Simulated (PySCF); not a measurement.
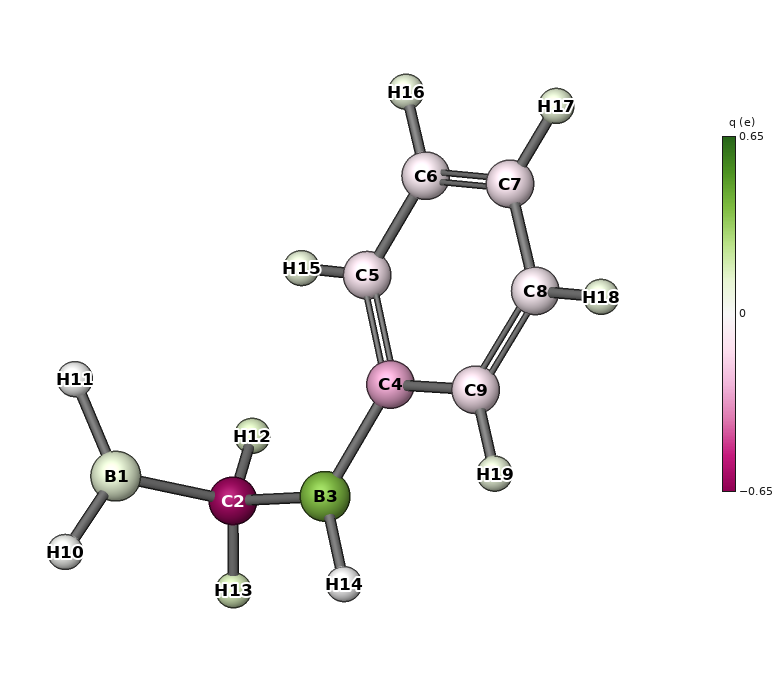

Atoms are coloured by their Mulliken charges. The computed structure is the end point of a PBE0-D3(BJ)/def2-SVP optimisation. No frequency run is at hand to confirm it as a minimum. Method: PBE0/pcSseg-1, gas phase (PySCF 2.14.0).

Which atom carries the highest charge (most positive or least negative)?

B3 (0.38 e).

And the lowest?

C2 (−0.61 e).

List the Mulliken charges.

```tsv
atom	value (e)
B1	0.11
C2	−0.61
B3	0.38
C4	−0.29
C5	−0.09
C6	−0.07
C7	−0.09
C8	−0.06
C9	−0.10
H10	0.01
H11	0.00
H12	0.15
H13	0.16
H14	0.00
H15	0.10
H16	0.10
H17	0.10
H18	0.10
H19	0.09
```

Mulliken values depend strongly on the basis set and can even reverse the polarity of a bond.

Run time: the PBE0/pcSseg-1 NMR shielding run behind this (19 atoms in its input) took 32 s of wall time on one thread of Arm Neoverse V2, with a peak memory of 0.99 GiB. The host was shared with other jobs, which can slow a run.
